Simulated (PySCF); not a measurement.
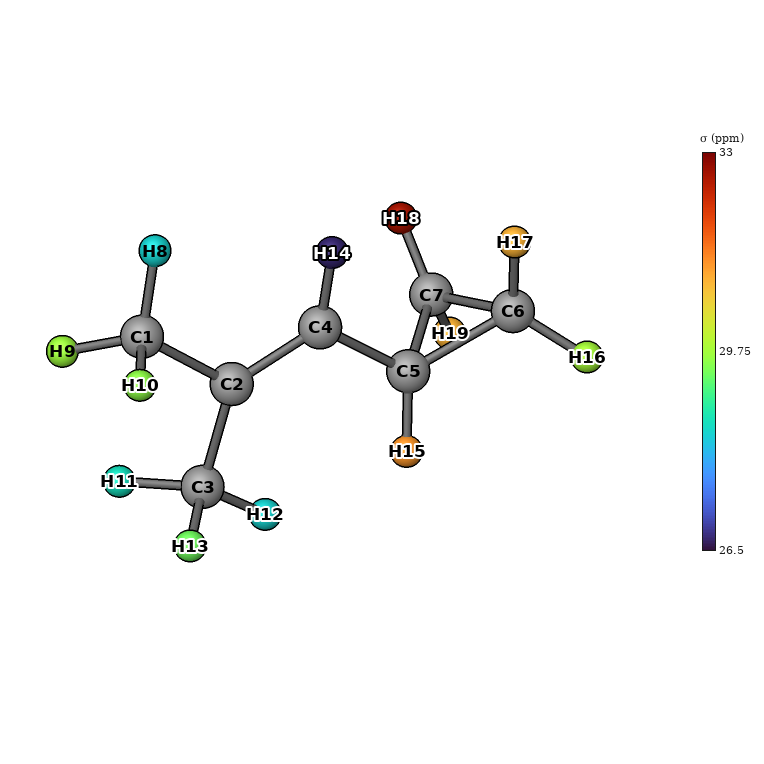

Atoms are coloured by their isotropic NMR shieldings (H only, the others grey). Geometry: a frame of a GFN2-xTB molecular-dynamics simulation, not a minimum. Method: GIAO PBE0/pcSseg-1 NMR shielding, non-relativistic, gas phase (PySCF 2.14.0).

Q: Which H atom is the most shielded (lowest chemical shift)?

A: H18 (32.59 ppm).

Q: Which H atom is the least shielded (highest chemical shift)?

A: H14 (26.72 ppm).

Q: How wide is the range of H shifts?

A: 5.87 ppm.

List the isotropic NMR shieldings of the H atoms.

```csv
atom,σ (ppm)
H8,28.41
H9,29.71
H10,29.58
H11,28.59
H12,28.41
H13,29.39
H14,26.72
H15,31.15
H16,29.78
H17,30.90
H18,32.59
H19,30.91
```

The PBE0/pcSseg-1 NMR shielding run behind this (19 atoms in its input) took 63 s of wall time on one thread (processor not recorded).
